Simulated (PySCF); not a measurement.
## NMR shielding calculation, with input and output: C3H5N3S

- system: C3H5N3S, SMILES CSc1cn[nH]n1
- method: GIAO PBE0/pcSseg-1 NMR shielding, non-relativistic, gas phase (PySCF 2.14.0)

The geometry comes from this level: GFN2-xTB. Figures and captions count atoms from 1; the log counts them from 0 in places.

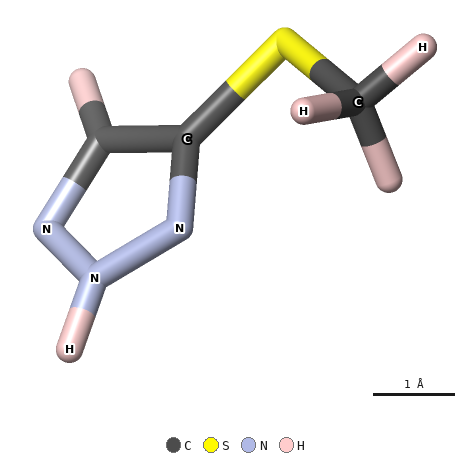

*The structure (stick view, seen at a tilt).*

Bond lengths as drawn: C–C 1.41 Å, C–H 1.07 to 1.09 Å, C–N 1.32 to 1.33 Å, C–S 1.74 to 1.81 Å, H–N 1.01 Å and N–N 1.31 to 1.32 Å.

## Input
```
{"job": {"kind": "nmr", "xc": "PBE0", "basis": "pcSseg-1"}, "charge": 0, "multiplicity": 1}
C     -2.150358     0.717684    -0.037124
S     -1.353841    -0.136943     1.351313
C      0.248075    -0.287315     0.701970
C      1.379034    -0.876695     1.306514
N      2.386751    -0.772767     0.463700
N      1.888205    -0.157796    -0.582842
N      0.608801     0.158107    -0.496584
H     -1.646536     1.663849    -0.205478
H     -3.185344     0.876657     0.246806
H     -2.084602     0.092062    -0.921211
H      1.471311    -1.338565     2.265092
H      2.439703     0.061038    -1.397534
```

The first line tells a small driver script what to run in PySCF; the rest is the geometry in Å.

Run on 1 CPU thread, shared host.

Command:
```bash
OMP_NUM_THREADS=1 python <driver script> task.json out
```

## Log
```
coarse grid: 11168 points
cycle   1  E = -679.1484839338  dE =  1.366e+00  |g| = 4.068e-01  |ddm| = 3.448e+00
cycle   2  E = -679.1119759627  dE =  3.651e-02  |g| = 6.052e-01  |ddm| = 8.191e-01
cycle   3  E = -679.1859941566  dE = -7.402e-02  |g| = 8.970e-02  |ddm| = 4.602e-01
cycle   4  E = -679.1870020265  dE = -1.008e-03  |g| = 5.745e-02  |ddm| = 1.033e-01
cycle   5  E = -679.1877425949  dE = -7.406e-04  |g| = 9.736e-03  |ddm| = 4.923e-02
cycle   6  E = -679.1877610721  dE = -1.848e-05  |g| = 3.789e-03  |ddm| = 1.164e-02
cycle   7  E = -679.1877636383  dE = -2.566e-06  |g| = 1.737e-03  |ddm| = 3.900e-03
final grid: 105208 points
cycle   8  E = -679.2270062299  dE = -2.327e-05  |g| = 9.155e-03  |ddm| = 2.856e-02
cycle   9  E = -679.2269866976  dE =  1.953e-05  |g| = 1.289e-02  |ddm| = 1.885e-02
cycle  10  E = -679.2270248459  dE = -3.815e-05  |g| = 2.216e-03  |ddm| = 1.174e-02
cycle  11  E = -679.2270259971  dE = -1.151e-06  |g| = 3.029e-04  |ddm| = 1.947e-03
cycle  12  E = -679.2270260172  dE = -2.007e-08  |g| = 8.291e-05  |ddm| = 3.964e-04
cycle  13  E = -679.2270260185  dE = -1.313e-09  |g| = 3.820e-05  |ddm| = 1.031e-04
cycle  14  E = -679.2270260188  dE = -2.849e-10  |g| = 1.194e-05  |ddm| = 3.399e-05
```

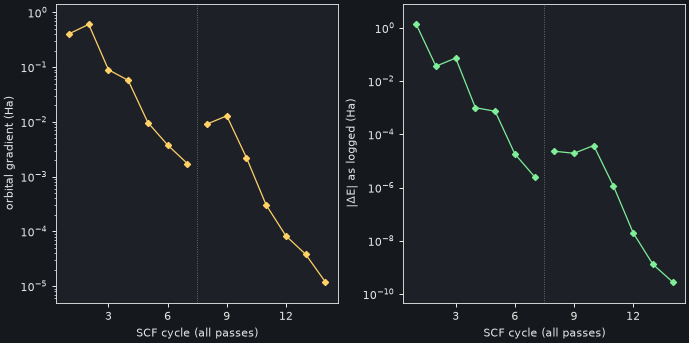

*Convergence of the self-consistent field: orbital gradient and size of the energy change against the SCF cycle. The dotted line marks the change from a coarse to the final integration grid.*

The first 7 cycles use a coarse grid, the final grid takes over at cycle 8, and the field converges after 14 cycles in all.

```
converged SCF energy = -679.2270260188

GIAO shielding tensors (ppm)
atom      isotropic    diamagn.    paramagn.     s11        s22        s33       span
  0 C      167.697     249.961     -82.264    157.469    163.506    182.117     24.648
  1 S      538.967    1055.388    -516.421    348.772    486.028    782.100    433.328
  2 C       34.221     256.486    -222.265    -31.991     19.806    114.848    146.839
  3 C       52.337     249.372    -197.035    -28.315     54.243    131.083    159.399
  4 N      -99.399     325.936    -425.335   -344.872   -132.986    179.662    524.534
  5 N        9.230     324.188    -314.958   -111.781     52.327     87.145    198.926
  6 N      -75.334     325.175    -400.509   -288.548   -117.682    180.227    468.775
  7 H       28.879      30.120      -1.241     23.983     26.492     36.163     12.181
  8 H       29.582      27.958       1.624     24.426     26.818     37.502     13.076
  9 H       28.878      30.287      -1.409     23.981     26.490     36.164     12.183
 10 H       24.207      29.780      -5.574     21.480     23.630     27.510      6.031
 11 H       21.026      32.159     -11.133     15.257     22.761     25.060      9.803
```

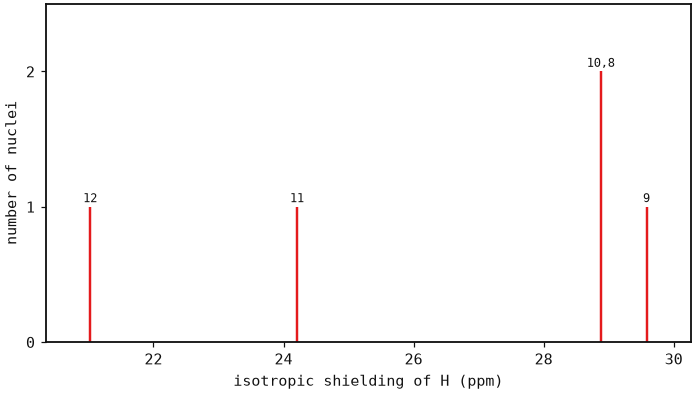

*Isotropic shieldings of the hydrogen nuclei in this fixed geometry, labelled by atom number; shielding grows to the right, so chemical shift grows to the left.*

The least shielded is H12 (21.0 ppm), the most shielded H9 (29.6 ppm).

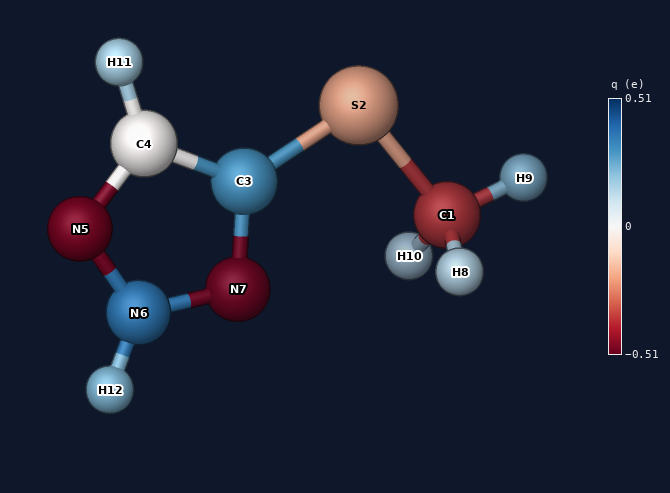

*ESP-fitted charges, as the colour of each atom (ball-and-stick view, seen at a tilt; atoms are numbered from 1 in the order of the input).*

By element: C −0.36 to +0.30, S −0.19, N −0.49 to +0.36 and H +0.14 to +0.22 e.

## Key numbers

- outcome: converged
- total energy: −679.227026 hartree
- HOMO: −6.39 eV
- LUMO: −0.15 eV
- dipole moment: 1.52 D
- isotropic shielding, C: 34.2 to 167.7 ppm
- isotropic shielding, S: 539.0 ppm
- isotropic shielding, N: −99.4 to 9.2 ppm
- isotropic shielding, H: 21.0 to 29.6 ppm
- wall time: 24 s
- peak memory: 0.71 GiB

Hardware: one thread of Arm Neoverse N1. The machine was shared with other jobs.
